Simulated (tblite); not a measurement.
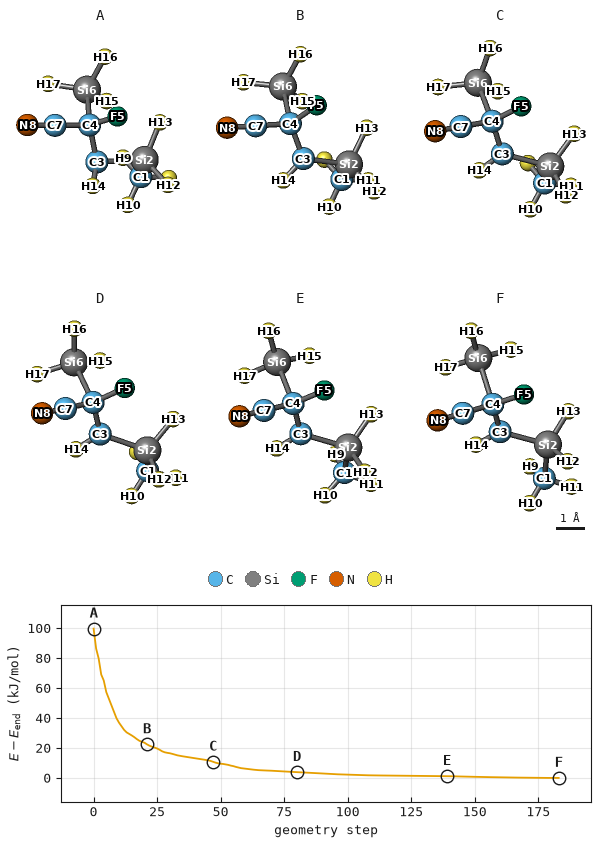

Frames of a relaxation of C4H9FNSi2 (multiplicity 2), marked on the history of the run. A ball-and-stick model, seen from a free direction.

Theory: GFN2-xTB geometry optimisation, gas phase (tblite 0.8.0). 

### Describe the path.

The largest move after the best rigid fit is that of H14, 1.86 Å. By element the largest moves are H 1.86 Å, Si 0.73 Å, C 0.70 Å, N 0.60 Å, F 0.35 Å. Among the contacts that change: Si2–Si6 3.294 → 4.063 Å, C4–Si6 1.871 → 1.986 Å, C1–H10 1.129 → 1.086 Å, C3–C4 1.491 → 1.449 Å. Bond angles that change, for instance: Si2–C3–C4 106.6° → 121.8°, Si2–C3–H14 113.0° → 123.5°, C4–Si6–H15 112.8° → 102.8°. Groups turn about C4–Si6 by about 40°. After 183 geometry steps the energy has fallen by 99.7 kJ/mol. From step 0 to 21: H14 moves most (0.62 Å), energy −77.3 kJ/mol. From step 21 to 47: H14 moves most (0.75 Å), energy −11.6 kJ/mol. From step 47 to 80: H16 moves most (0.65 Å), energy −6.88 kJ/mol. From step 80 to 139: H15 moves most (0.47 Å), energy −2.68 kJ/mol. From step 139 to 183: H atoms move most (0.48 Å), energy −1.23 kJ/mol.

| step | E − E(0), kJ/mol |
| --- | --- |
| 0 | 0.00 |
| 1 | -13.31 |
| 2 | -19.97 |
| 3 | -30.63 |
| 4 | -34.65 |
| 5 | -42.39 |
| 6 | -46.75 |
| 7 | -51.28 |
| 8 | -55.60 |
| 9 | -59.78 |
| 10 | -62.79 |
| 19 | -75.60 |
| 28 | -82.58 |
| 37 | -85.80 |
| 46 | -88.33 |
| 56 | -92.33 |
| 65 | -94.51 |
| 74 | -95.27 |
| 83 | -96.04 |
| 92 | -96.91 |
| 101 | -97.58 |
| 110 | -97.99 |
| 119 | -98.14 |
| 128 | -98.31 |
| 137 | -98.42 |
| 147 | -98.80 |
| 156 | -99.17 |
| 165 | -99.43 |
| 174 | -99.60 |
| 183 | -99.70 |

Time and hardware: the GFN2-xTB geometry optimisation behind this (17 atoms in its input) took 1.3 s of wall time on one thread of Arm Neoverse V2, with a peak memory of 0.18 GiB. The host was shared with other jobs.
